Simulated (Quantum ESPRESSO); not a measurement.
# The band structure of GeS

A single layer of GeS with a rectangular cell, 2.6 Å from its lowest to its highest nuclei; a = 4.458 Å and b = 3.664 Å in the plane. The plot shows bands taken from a PBE calculation by Quantum ESPRESSO (a plane-wave cutoff of 1578 eV). Dots are the computed points. Zero is the top of the valence band.

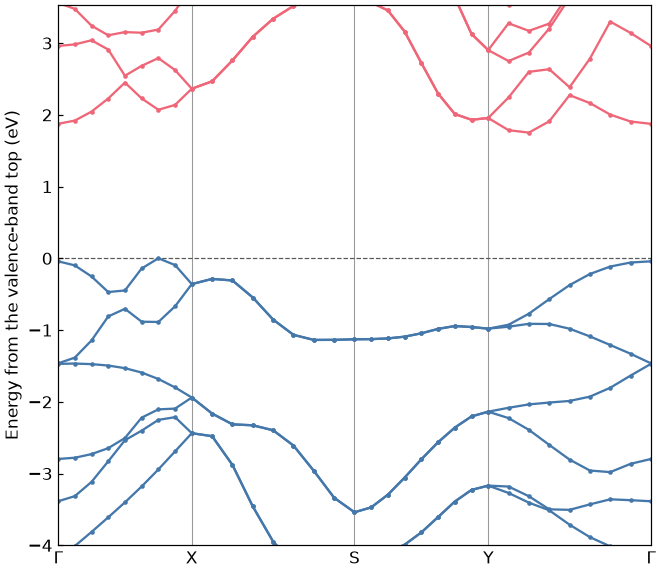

**Where on the path does the valence band peak?** Between X and Γ (about 25 % of the way from X).

**Where is the bottom of the conduction band?** Between Y and Γ (about 25 % of the way from Y).

**Is the gap on this path direct, and how large is it?** Indirect, 1.75 eV; the smallest vertical gap is 1.92 eV.

Gaps from PBE tend to fall short of measured ones, often by a third or more. The run leaves out spin–orbit coupling, which splits some of these bands by up to a few tenths of an eV.

Wall times in the study that this comes from, which may hold more runs than are used here (Quantum ESPRESSO's pw.x, PBE, GeS, 4 atoms, cutoff 116 Ry), all on 8 MPI ranks of Arm Neoverse V2, shared host:

| run | k-mesh | wall time |
| --- | --- | --- |
| SCF | 8×10×1 | 78 s |
| bands at fixed density | – | 24 s |

Each time is that of one step. Some steps read the files of earlier runs, which need not all be listed here.

[This study's Quantum ESPRESSO runs used version 7.5.]
